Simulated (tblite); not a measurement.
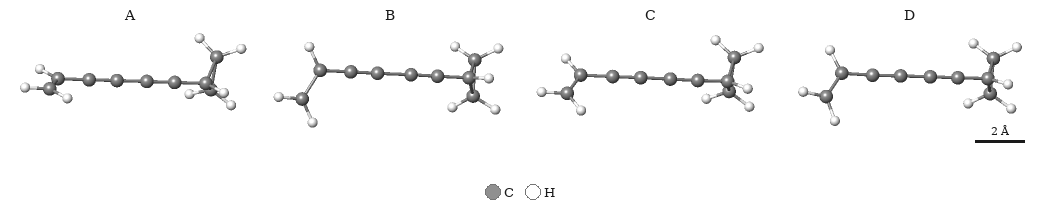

4 geometries from one relaxation of C₉H₈ (charge +1, multiplicity 2), in shuffled order. The picture is a ball-and-stick view, seen at a tilt.

Method: GFN2-xTB geometry optimisation, gas phase in tblite. 

Order the frames from highest to lowest energy.

Answer. B, D, C, A. They are steps 0, 53, 70, 144, at +116.1 kJ/mol, +11.7 kJ/mol, +3.34 kJ/mol relative to the last. After 144 geometry steps the energy has fallen by 116.1 kJ/mol. An H atom moves most after the best rigid fit: 1.77 Å. By element the largest moves are H 1.77 Å, C 0.68 Å. Among the contacts that change: C–C 1.536 → 1.325 Å, C–C 1.437 → 1.352 Å, C–C 1.500 → 1.547 Å, C–C 1.428 → 1.382 Å. Bond angles that change, for instance: C–C–H 117.8° → 114.1°, H–C–H 120.7° → 117.4°, C–C–H 119.4° → 116.2°.

Time and hardware: the GFN2-xTB geometry optimisation behind this (17 atoms in its input) took 0.99 s of wall time on one thread of Arm Neoverse V1, with a peak memory of 0.18 GiB. The host was shared, so the time is rough.
